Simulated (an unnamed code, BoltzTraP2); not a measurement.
Consider KAgF2 (invented, alpha-NaFeO2 type), space group R-3m.

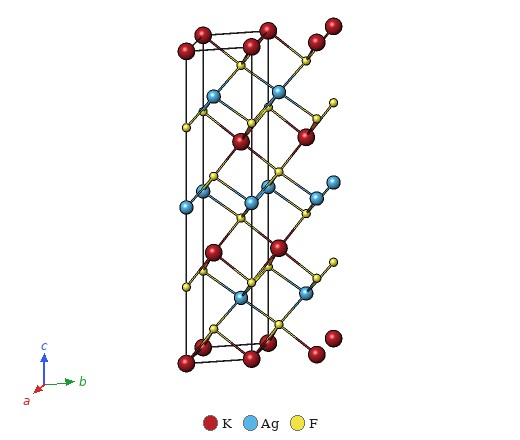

The structure (potassium red, silver blue, fluorine yellow). Bonds to atoms that aren't drawn are left out. 1×2×1 conventional cells are drawn. Some periodic images of atoms are drawn too.

```
K Ag F
1.0
     1.86018    1.07398    5.89514
    -1.86018    1.07398    5.89514
     0.00000   -2.14795    5.89514
K Ag F
1 1 2
Direct
  0.00000 0.00000 0.00000
  0.50000 0.50000 0.50000
  0.24456 0.24456 0.24456
  0.75544 0.75544 0.75544
```

Computed with the unnamed code: DFT PBE, scalar-relativistic, plane waves, PAW. Run with cutoff 420 eV, 9×9×9 k-mesh, Gaussian occupations, smearing width 0.01 eV, band mesh 18×18×18. Semilocal functionals usually give gaps that are too small, and light masses that are too light along with them. Spin–orbit coupling is left out, which can shift and split bands of the heavier elements. The structure was built on a prototype and is not known to exist; its stability against other structures was not tested.

**Question.** Predict the electronic bands.

The 42 valence electrons fill 21 bands exactly, which allows a gap. On this path the gap is indirect, 1.80 eV, with the valence top at L and the conduction bottom at Γ. The least direct gap is 1.88 eV.

The electronic bands at the labelled points (eV, zero at the Fermi level of the run; v1 is the highest filled band, c1 the lowest empty one):

| point | v4 | v3 | v2 | v1 | c1 | c2 | c3 |
| --- | --- | --- | --- | --- | --- | --- | --- |
| Γ | -1.92 | -1.79 | -0.98 | -0.98 | 0.90 | 5.90 | 6.36 |
| T | -1.91 | -1.81 | -0.92 | -0.92 | 1.82 | 3.98 | 6.90 |
| H2 | -1.68 | -1.66 | -1.07 | -1.02 | 4.79 | 6.71 | 7.01 |
| jump to H0 | -1.68 | -1.66 | -1.07 | -1.02 | 4.79 | 6.71 | 7.01 |
| L | -1.64 | -1.64 | -1.11 | -0.90 | 4.49 | 5.43 | 5.88 |
| Γ | -1.92 | -1.79 | -0.98 | -0.98 | 0.90 | 5.90 | 6.36 |
| S0 | -1.67 | -1.66 | -1.07 | -1.03 | 4.82 | 6.68 | 7.02 |
| jump to S2 | -1.67 | -1.66 | -1.07 | -1.03 | 4.82 | 6.68 | 7.02 |
| F | -1.64 | -1.64 | -1.16 | -0.93 | 4.36 | 5.88 | 6.77 |
| Γ | -1.92 | -1.79 | -0.98 | -0.98 | 0.90 | 5.90 | 6.36 |

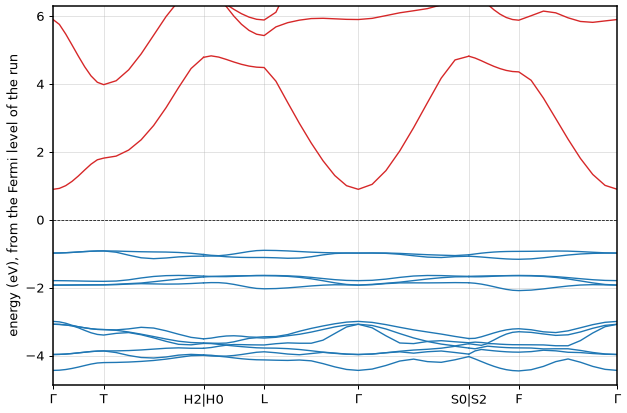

Electronic bands along the path; lines of filled and empty bands in two colours.

Measured cost of this study's runs, whether or not they are used above (KAgF2, 4 atoms), all on 2 threads of Arm Neoverse V2, shared host:

| program | run | level | k-mesh | cutoff | dense mesh | runs | wall time |
| --- | --- | --- | --- | --- | --- | --- | --- |
| unnamed code | SCF | PBE | 6×6×6 | 420 eV | – | 1 | 1.5 s |
| unnamed code | cell relaxation | PBE | 9×9×9 | 420 eV | – | 2 | 14 to 34 s each |
| unnamed code | SCF, dense-mesh levels and bands, from a saved state | PBE | 9×9×9 | 420 eV | 18×18×18 | 1 | 21 s |
| unnamed code | SCF and states at listed k-points, from a saved state | PBE | 9×9×9 | 420 eV | – | 1 | 8.3 s |
| BoltzTraP2 | BoltzTraP2 interpolation and integration | PBE | – | – | 18×18×18 | 1 | 5.7 s |
| unnamed code | relaxation of atoms and states at listed k-points | PBE | 9×9×9 | 420 eV | – | 6 | 8.6 to 39 s each |
| unnamed code | SCF | PBE | 9×9×9 | 420 eV | – | 1 | 7.3 s |
| unnamed code | DFPT phonons | PBE | 9×9×9 | 420 eV | – | 1 | 5.9 min |
| unnamed code | SCF | PBE, spin-orbit | 9×9×9 | 420 eV | – | 1 | 34 s |
| unnamed code | SCF, dense-mesh levels and bands, from a saved state | PBE, spin-orbit | 9×9×9 | 420 eV | 18×18×18 | 1 | 5.2 min |
| unnamed code | SCF and states at listed k-points, from a saved state | PBE, spin-orbit | 9×9×9 | 420 eV | – | 1 | 1.7 min |
| BoltzTraP2 | BoltzTraP2 interpolation and integration | PBE, spin-orbit | – | – | 18×18×18 | 1 | 6.2 s |

[Launcher and loader lines and one remark on files are left out of these logs.]

[Logs are printed without paths, hosts, clocks, repeated set-up lines and the standing remarks that a program may print on its own settings, such as how far it seeks lower states.]

[Hosts, paths, dates, database ids (printed as entryN), source tags and the programs' standing remarks are cut or masked in the printed files.]
